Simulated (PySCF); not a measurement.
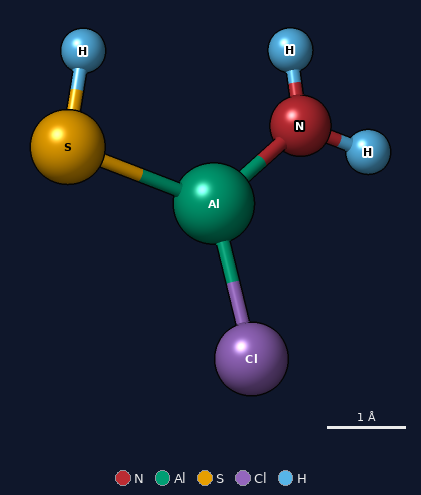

**Figure 1.** The input geometry (ball-and-stick view, seen at a tilt). Sticks mark near contacts.

# Run report: AlNH3SCl, single-point calculation

- system: AlNH3SCl, SMILES [NH2][Al]([SH])[Cl]
- method: MP2/STO-6G, RHF (PySCF 2.14.0)

The geometry comes from this level: PBE0-D4/def2-TZVP.

The input (run.py):
```python
from pyscf import gto, scf, mp

mol = gto.Mole()
mol.atom = '''
N   -0.598800   1.046400   0.138100
Al  -0.190200  -0.603900  -0.292900
S    1.742400  -1.506400   0.120700
Cl  -1.622200  -1.783300  -1.255600
H    0.007900   1.701500   0.601700
H   -1.494400   1.464800  -0.053800
H    2.216500  -0.387100   0.696300
'''
mol.max_memory = 1860
mol.verbose = 4
mol.symmetry = True
mol.basis = 'sto-6g'
mol.build()

mf = scf.RHF(mol)
mf.kernel()

pt = mp.MP2(mf).run()
energy = pt.e_tot
print('E(%s) = %.9f' % ('MP2', energy))
dip = mf.dip_moment()
pop, q = mf.mulliken_pop()
```

Run as:
```bash
OMP_NUM_THREADS=1 python run.py
```

What the program printed:
```
PySCF version 2.14.0

[INPUT] num. atoms = 7
[INPUT] num. electrons = 56
[INPUT] charge = 0
[INPUT] spin (= nelec alpha-beta = 2S) = 0
[INPUT] symmetry True subgroup None
[INPUT] Mole.unit = angstrom
[INPUT] Symbol           X                Y                Z      unit          X                Y                Z       unit  Magmom
[INPUT]  1 N     -0.598800000000   1.046400000000   0.138100000000 AA   -1.131568003390   1.977409416745   0.260971177802 Bohr   0.0
[INPUT]  2 Al    -0.190200000000  -0.603900000000  -0.292900000000 AA   -0.359425908892  -1.141205606625  -0.553500781885 Bohr   0.0
[INPUT]  3 S      1.742400000000  -1.506400000000   0.120700000000 AA    3.292658799442  -2.846683434045   0.228089943235 Bohr   0.0
[INPUT]  4 Cl    -1.622200000000  -1.783300000000  -1.255600000000 AA   -3.065513719269  -3.369948597937  -2.372740122004 Bohr   0.0
[INPUT]  5 H      0.007900000000   1.701500000000   0.601700000000 AA    0.014928836384   3.215369000947   1.137048209151 Bohr   0.0
[INPUT]  6 H     -1.494400000000   1.464800000000  -0.053800000000 AA   -2.824006720550   2.768070827263  -0.101667265502 Bohr   0.0
[INPUT]  7 H      2.216500000000  -0.387100000000   0.696300000000 AA    4.188577955098  -0.731512982819   1.315816300535 Bohr   0.0

nuclear repulsion = 244.203782450542
point group symmetry = C1
symmetry origin: [0. 0. 0.]
symmetry axis x: [1. 0. 0.]
symmetry axis y: [0. 1. 0.]
symmetry axis z: [0. 0. 1.]
num. orbitals of irrep A = 35
number of shells = 21
number of NR pGTOs = 210
number of NR cGTOs = 35
basis = sto-6g
ecp = {}

******** <class 'pyscf.scf.hf.RHF'> ********
method = RHF
initial guess = minao
damping factor = 0
level_shift factor = 0
DIIS = <class 'pyscf.scf.diis.CDIIS'>
diis_start_cycle = 1
diis_space = 8
diis_damp = 0
SCF conv_tol = 1e-09
SCF conv_tol_grad = None
SCF max_cycles = 50
direct_scf = True
direct_scf_tol = 1e-13
Set gradient conv threshold to 3.16228e-05
Initial guess from minao.
init E= -1150.98149211429
  HOMO = -0.314220629579264  LUMO = 0.0910296032101389  gap/eV = 11.02742
cycle= 1 E= -1151.24439779447  delta_E= -0.263  |g|= 0.44  |ddm|= 3.18
  HOMO = -0.22844483751959  LUMO = 0.299664003209736  gap/eV = 14.37057
cycle= 2 E= -1151.32031395411  delta_E= -0.0759  |g|= 0.103  |ddm|= 0.861
  HOMO = -0.271425120667794  LUMO = 0.323412786170351  gap/eV = 16.18636
cycle= 3 E= -1151.32438065535  delta_E= -0.00407  |g|= 0.0199  |ddm|= 0.176
  HOMO = -0.274729322821812  LUMO = 0.321457245821013  gap/eV = 16.22306
cycle= 4 E= -1151.32459604274  delta_E= -0.000215  |g|= 0.0032  |ddm|= 0.0461
  HOMO = -0.272907218458046  LUMO = 0.321160361640622  gap/eV = 16.16540
cycle= 5 E= -1151.32460276502  delta_E= -6.72e-06  |g|= 0.000708  |ddm|= 0.00824
  HOMO = -0.273079317918654  LUMO = 0.321330922967208  gap/eV = 16.17473
cycle= 6 E= -1151.32460313954  delta_E= -3.75e-07  |g|= 0.000149  |ddm|= 0.00204
  HOMO = -0.273122769136721  LUMO = 0.321321839470888  gap/eV = 16.17566
cycle= 7 E= -1151.3246031604  delta_E= -2.09e-08  |g|= 2.15e-05  |ddm|= 0.000545
  HOMO = -0.273118268787647  LUMO = 0.321324233170785  gap/eV = 16.17560
cycle= 8 E= -1151.32460316083  delta_E= -4.28e-10  |g|= 2.73e-06  |ddm|= 8.07e-05
  HOMO = -0.27311874364853  LUMO = 0.321323769513296  gap/eV = 16.17560
Extra cycle  E= -1151.32460316084  delta_E= -8.64e-12  |g|= 9.73e-07  |ddm|= 7.08e-06
converged SCF energy = -1151.32460316084

******** <class 'pyscf.mp.mp2.RMP2'> ********
nocc = 28, nmo = 35
E(RMP2) = -1151.42804362773  E_corr = -0.103440466895272
E(SCS-RMP2) = -1151.43525730499  E_corr = -0.110654144157396
E_corr(same-spin) = -0.0155474032118425
E_corr(oppo-spin) = -0.0878930636834295
E(MP2) = -1151.428043628
Dipole moment(X, Y, Z, Debye):  1.21342,  3.14385,  1.57630
 ** Mulliken pop  **
pop of  0 N 1s            1.99715
pop of  0 N 2s            1.52231
pop of  0 N 2px           1.16134
pop of  0 N 2py           1.28280
pop of  0 N 2pz           1.71500
pop of  1 Al 1s           1.99972
pop of  1 Al 2s           1.98299
pop of  1 Al 3s           0.86208
pop of  1 Al 2px          1.94180
pop of  1 Al 2py          1.94345
pop of  1 Al 2pz          1.93887
pop of  1 Al 3px          0.47430
pop of  1 Al 3py          0.44806
pop of  1 Al 3pz          0.31584
pop of  2 S 1s            1.99997
pop of  2 S 2s            1.99687
pop of  2 S 3s            1.87502
pop of  2 S 2px           1.98624
pop of  2 S 2py           1.98546
pop of  2 S 2pz           1.99493
pop of  2 S 3px           1.30469
pop of  2 S 3py           1.27166
pop of  2 S 3pz           1.73494
pop of  3 Cl 1s           1.99999
pop of  3 Cl 2s           1.99906
pop of  3 Cl 3s           1.98424
pop of  3 Cl 2px          1.99662
pop of  3 Cl 2py          1.99753
pop of  3 Cl 2pz          1.99807
pop of  3 Cl 3px          1.79741
pop of  3 Cl 3py          1.85400
pop of  3 Cl 3pz          1.88088
pop of  4 H 1s            0.84929
pop of  5 H 1s            0.84552
pop of  6 H 1s            1.06191
 ** Mulliken atomic charges  **
charge of    0N =     -0.67860
charge of    1Al =      1.09289
charge of    2S =     -0.14978
charge of    3Cl =     -0.50780
charge of    4H =      0.15071
charge of    5H =      0.15448
charge of    6H =     -0.06191
```

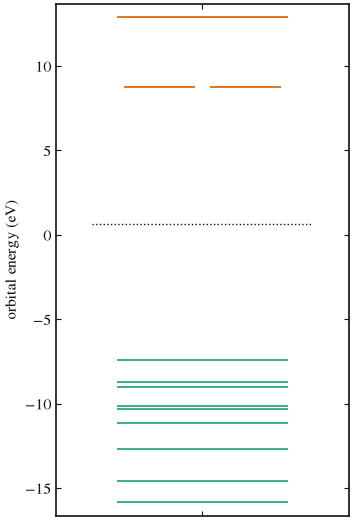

**Figure 2.** Orbital energies near the frontier (SCF reference); the dotted line parts filled from empty levels, and levels within 0.02 eV of each other stand side by side. Highest filled −7.43 eV, lowest empty 8.74 eV, 16.17 eV apart.

Results in brief:

| quantity | value |
| --- | --- |
| outcome | converged |
| total energy | −1151.428044 hartree |
| SCF energy | −1151.324603 hartree |
| correlation energy | −0.103440 hartree |
| basis functions | 35 |
| HOMO of the SCF reference | −7.43 eV |
| LUMO of the SCF reference | 8.74 eV |
| hardware | 1 thread of Intel Xeon @ 2.50GHz (Skylake/Cascade Lake), 189 GiB of memory available, shared host |
| wall time | 4.5 s |
| peak memory | 0.12 GiB |
